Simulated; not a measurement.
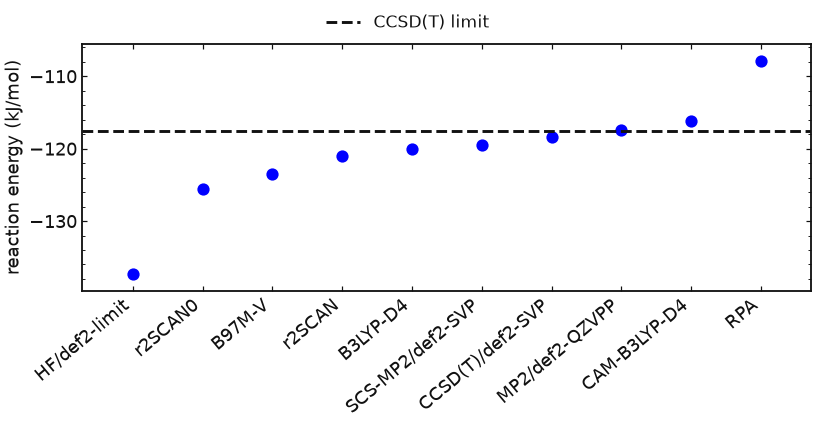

Electronic reaction energy of InNH₃OBr ([NH2][In]([OH])[Br]) + HBr (Br) → InHOBr₂ ([OH][In]([Br])[Br]) + NH₃ (N) (SMILES in brackets) at several levels (functionals in def2-TZVPP unless a basis is named), isolated molecules at PBE0-D4 triple-zeta geometries, minima by their frequencies, no zero-point or thermal terms. The line is frozen-core CCSD(T) at the basis limit (MP2 extrapolated from triple and quadruple zeta, plus CCSD(T) less MP2 in a smaller set). RPA holds a correlation term that converges slowly with the basis, so part of the distance to the limit is basis error. No dispersion term is added to r2SCAN0 and r2SCAN. The distance of SCS-MP2/def2-SVP, CCSD(T)/def2-SVP and MP2/def2-QZVPP to the limit includes basis error. Core potentials past Kr.

Q: Which level comes closest to the line (CCSD(T) limit), and which misses most?

A: Closest MP2/def2-QZVPP (−117.5 kJ/mol), against −117.5 kJ/mol; farthest HF/def2-limit (−137.3 kJ/mol).

Q: What do zero-point energy and temperature add?

A: Zero-point change 10.5 kJ/mol; at 298.15 K and 1 bar the CCSD(T) limit plus thermal terms gives an enthalpy of reaction of −106.7 and a free energy of −107.8 kJ/mol (harmonic PBE0-D4 modes, ideal gas).

Known limits of this run: no scalar relativity up to krypton; outer-core shells are correlated without core-valence functions, which makes the correlated values less sure; spin-orbit coupling is left out, and with In it can shift these values.
